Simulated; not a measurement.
# BAsF (slab): what the fields show

```yaml
crystal:
  lattice:
    - [3.37526, 0.00000, 0.00000]
    - [-1.68763, 2.92306, 0.00000]
    - [0.00000, 0.00000, 17.30000]
  atoms:
    - { symbol: B, position: [0.33333, 0.66667, 0.23121] }
    - { symbol: As, position: [0.66667, 0.33333, 0.23121] }
    - { symbol: F, position: [0.00000, 0.00000, 0.37572] }
```

Not relaxed (largest force 0.9 eV/Å); spin-polarised.

Theory: DFT PBE+D3(BJ), scalar-relativistic, plane waves, PAW.

Core electrons are frozen (PAW), and the valence fields are smoothed inside the atomic spheres.

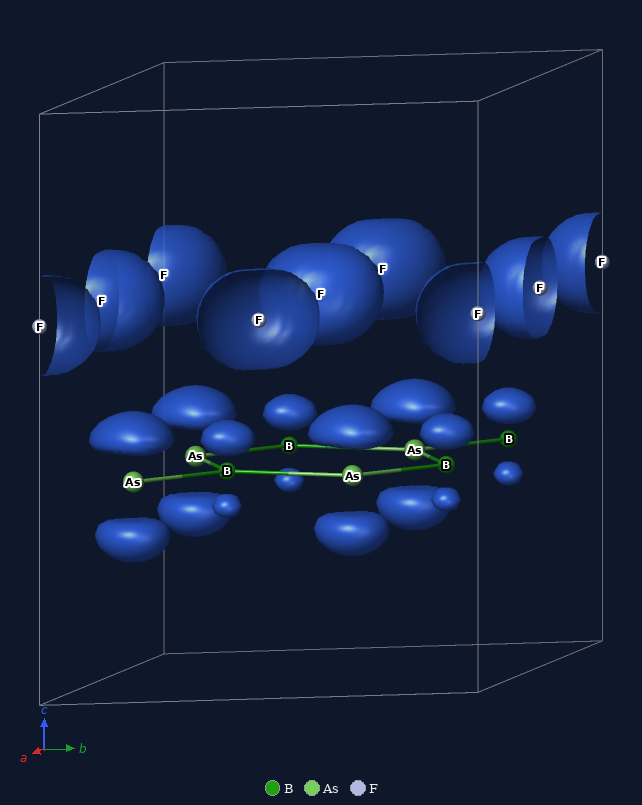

Figure 1. Isosurface of the spin density (up minus down) at +0.03 e/Å³ (blue), seen slightly off an axis. Sticks mark near contacts.

**Where is the spin, and how is it ordered?**

The spin density sits on F: +0.7 μB in one cell of 3 atoms: a single local moment. The cell of the calculation (3 atoms) carries 0.9 μB of net spin moment.

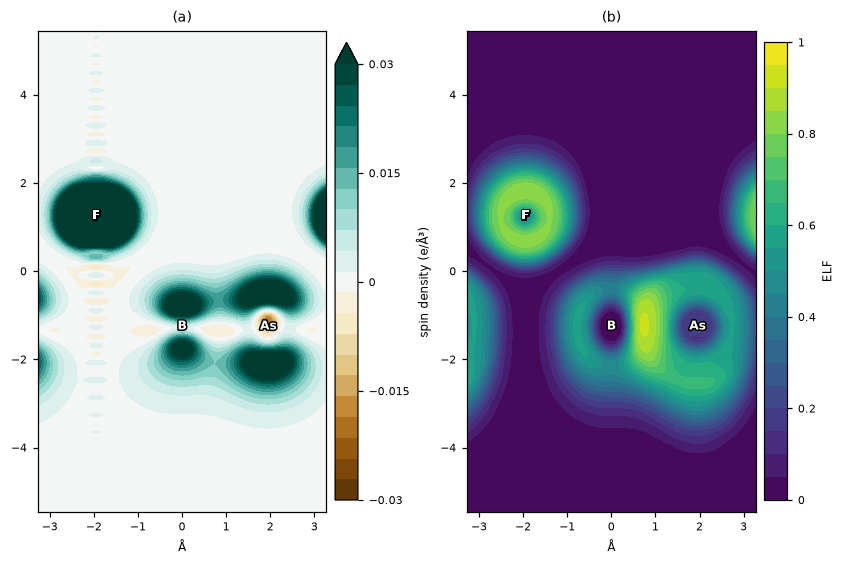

Figure 2. (a) magnetisation density (up minus down); (b) ELF on the (110) plane of the calculation cell, a cut from vacuum to vacuum.

**Interpret the plot.**

The section cuts through B, As and F sites. B–As (1.95 Å): the ELF peaks at about 0.90 between the atoms. B–F (3.17 Å): the ELF is about 0.05 at the midpoint; no shared electron pair shows on this line.

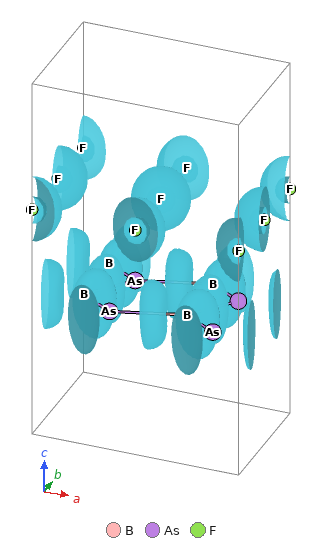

Figure 3. Isosurface of the electron localisation function at 0.75 (cyan), seen slightly off an axis. Core shells and regions of very low density are left out. Sticks mark near contacts.

**What do the ELF domains correspond to?**

At this value the surface marks out three regions between bonded As–B atoms and one region wrapped around F (its valence shell), counted in one cell of 3 atoms. Counts are for one cell; the picture repeats the cell along the surface.


 B–F (3.17 Å): the ELF is about 0.05 at the midpoint (no localised pair shows between them).

**Does the calculation give a band gap?**

It is metallic or semimetallic at this level of theory: no gap opens.

Time and hardware: the PBE+D3(BJ) single point behind this (3 atoms in its input) needed 16 s on one thread of Intel Xeon 6975P-C (Granite Rapids), with a peak memory of 0.46 GiB. The command was `dft run input.yaml --threads 1 --pin off --max-ram 3072MiB --backend cpu --events-out ev --progress --plain --runs-dir out`. The host was shared, so the time is rough. The program was a development build.
